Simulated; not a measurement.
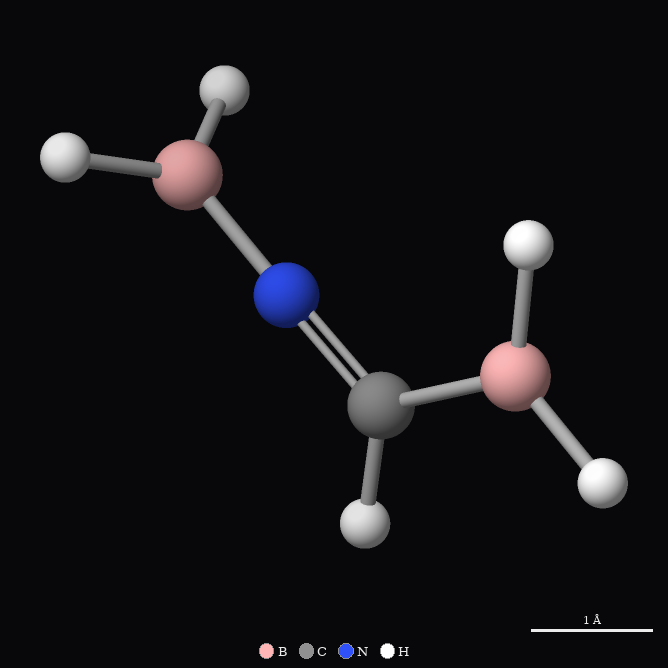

Starting geometry of the run.

The calculation was set up as follows.

```yaml
crystal:
  periodic: [false, false, false]
  atoms:
    - {symbol: B, position_ang: [0.775211, 1.325837, -0.905027]}
    - {symbol: C, position_ang: [-0.183316, 0.095422, -0.846153]}
    - {symbol: N, position_ang: [-0.355022, -0.552482, 0.218926]}
    - {symbol: B, position_ang: [-0.515803, -1.223309, 1.370147]}
    - {symbol: H, position_ang: [0.932480, 1.916178, -1.931481]}
    - {symbol: H, position_ang: [1.341331, 1.656991, 0.090719]}
    - {symbol: H, position_ang: [-0.733352, -0.241557, -1.734098]}
    - {symbol: H, position_ang: [0.213972, -2.143313, 1.603737]}
    - {symbol: H, position_ang: [-1.387000, -0.879868, 2.116230]}
basis:
  gaussian: {orbitals: "6-31G*"}
hamiltonian: {xc: {name: BLYP}, dispersion: d3bjatm}
md: {timestep: 0.5 fs, n_steps: 20, ensemble: nvt_langevin, temperature: 300, initial_velocities: maxwell_boltzmann, friction: 0.01, seed: 417}
```

It was started with:

```sh
dft run in.yaml --threads 2 --pin off --events-out ev --progress --plain --max-ram 4352MiB
```

Output (its end):

```
mean field -3958.17965766 eV, -145.4604194683 hartree, gradient 2.3e-5 eV, S^2 0.000000; 1 other end points of the search recorded, 0 dependent functions left out
the calculation of the forces begins
reference -3958.17997117 eV, -145.4604309899 hartree; 14, 14 occupied and 56, 56 virtual orbitals, 849 factors
md step    20: t =    10.00 fs  T =   120.8 K  F+E_penalty+E_count = -3958.47686690 eV  E_kin = 0.140584 eV  (29 SCF iters)
Total energy: -3958.47718041 eV, -145.4713532280 hartree
Atom 0 at     0.735775     1.352503    -0.864614 Å, force    -0.068688     0.301147    -0.893224 eV/Å
Atom 1 at    -0.174683     0.091983    -0.900073 Å, force    -0.003084    -0.624937     1.292217 eV/Å
Atom 2 at    -0.358049    -0.580342     0.201196 Å, force     0.156889     0.321456    -1.154672 eV/Å
Atom 3 at    -0.481854    -1.246044     1.380779 Å, force    -1.063436     1.803902    -0.901111 eV/Å
Atom 4 at     0.908127     2.003920    -1.926703 Å, force     0.017442    -0.438722     1.155014 eV/Å
Atom 5 at     1.150593     1.555508     0.235778 Å, force     0.367714     0.506532    -0.098527 eV/Å
Atom 6 at    -0.663588    -0.249513    -1.815870 Å, force    -0.360991    -0.247898    -0.196719 eV/Å
Atom 7 at     0.228275    -2.105594     1.588256 Å, force     1.103432    -1.423547     0.517518 eV/Å
Atom 8 at    -1.341410    -0.813219     2.093566 Å, force    -0.149277    -0.197933     0.279504 eV/Å
Dipole moment:    -0.022059     0.033640    -0.239549 e Å
```

The calculation finished and met its thresholds.

The calculation behind this (9 atoms in its input) needed 20 s (wall time) on 2 threads of Arm Neoverse V1. The host was shared, so the time is rough. The program was a development build.
